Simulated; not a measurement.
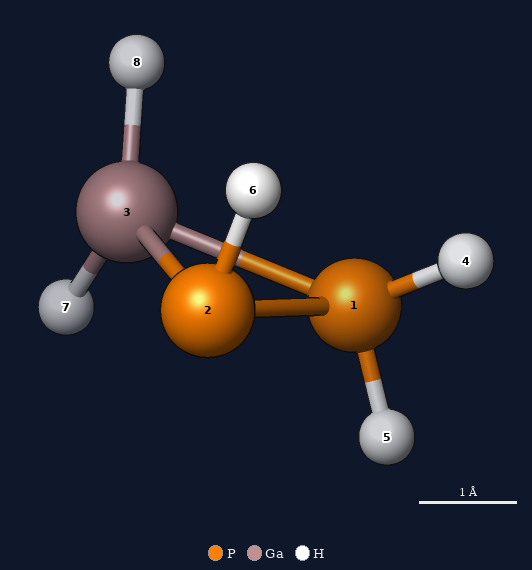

*The structure (ball-and-stick view, seen at a tilt; atoms are numbered from 1 in the order of the input). Sticks mark near contacts.*

Bond lengths as drawn: Ga–H 1.56 Å, Ga–P 2.36 to 2.57 Å, H–P 1.41 to 1.42 Å and P–P 2.24 Å.

# Run report: GaP2H5 (charge −1), single-point calculation

GaP2H5, charge −1, multiplicity 2, set up with UKS M06-2X/x2c-TZVPPall.

The geometry comes from this level: PBE0-D4/def2-TZVP.

## The input
```yaml
crystal:
  periodic: [false, false, false]
  atoms:
    - {symbol: P, position_ang: [-0.729543, 0.271759, -0.929538]}
    - {symbol: P, position_ang: [0.486656, 1.285627, 0.649359]}
    - {symbol: Ga, position_ang: [0.961684, -1.021702, 0.514780]}
    - {symbol: H, position_ang: [-2.026310, 0.772094, -0.690246]}
    - {symbol: H, position_ang: [-0.400388, 1.041232, -2.065874]}
    - {symbol: H, position_ang: [-0.543337, 1.067390, 1.605885]}
    - {symbol: H, position_ang: [2.064757, -1.405023, -0.525316]}
    - {symbol: H, position_ang: [0.186491, -2.011378, 1.440942]}
basis:
  gaussian: {orbitals: x2c-TZVPPall}
total_charge: -1
magnetization: {spin_polarized: true, initial_magnetization: 1}
hamiltonian: {xc: {name: M06-2X}}
output: {forces: true}
```

Run on 2 threads of Arm Neoverse V2, 23 GiB of memory available, shared host.

Run as:
```bash
dft run in.yaml --threads 2 --pin off --events-out ev --progress --plain --max-ram 4352MiB
```

## What the program printed
```
Error: YAML parse error: error: line 16 column 19: hamiltonian.xc: no functional is named "M06-2X"; the names, which are not case-sensitive, are SVWN5, SPW92, PBE, PBE0, PBEsol, revPBE, revPBE0, RPBE, rPW86-PBE, HSE06, wPBEh, LC-wPBE, HISS, HF, BLYP, B3LYP, B3LYP5, BHLYP, CAM-B3LYP, r2SCAN, r2SCANh, r2SCAN0, r2SCAN50, B97, wB97, wB97X, wB97X-V, B97M-V, wB97M-V, B2PLYP, B2GP-PLYP, PBE0-DH, PBE-QIDH
  --> <input>:16:19
   |
14 | total_charge: -1
15 | magnetization: {spin_polarized: true, initial_magnetization: 1}
16 | hamiltonian: {xc: {name: M06-2X}}
   |                   ^ hamiltonian.xc: no functional is named "M06-2X"; the names, which are not case-sensitive, are SVWN5, SPW92, PBE, PBE0, PBEsol, revPBE, revPBE0, RPBE, rPW86-PBE, HSE06, wPBEh, LC-wPBE, HISS, HF, BLYP, B3LYP, B3LYP5, BHLYP, CAM-B3LYP, r2SCAN, r2SCANh, r2SCAN0, r2SCAN50, B97, wB97, wB97X, wB97X-V, B97M-V, wB97M-V, B2PLYP, B2GP-PLYP, PBE0-DH, PBE-QIDH
17 | output: {forces: true}
   |
```

## What the run reported

- outcome: refused by the program

A setting was made wrong on purpose: method. The program refused the input: “YAML parse error: error: line 16 column 19: hamiltonian.xc: no functional is named "M06-2X" …”

Timing: the run behind this (8 atoms in its input) lasted 0.05 s of wall time on 2 threads of Arm Neoverse V2. The machine was shared, so the time is rough. The program was a development build.
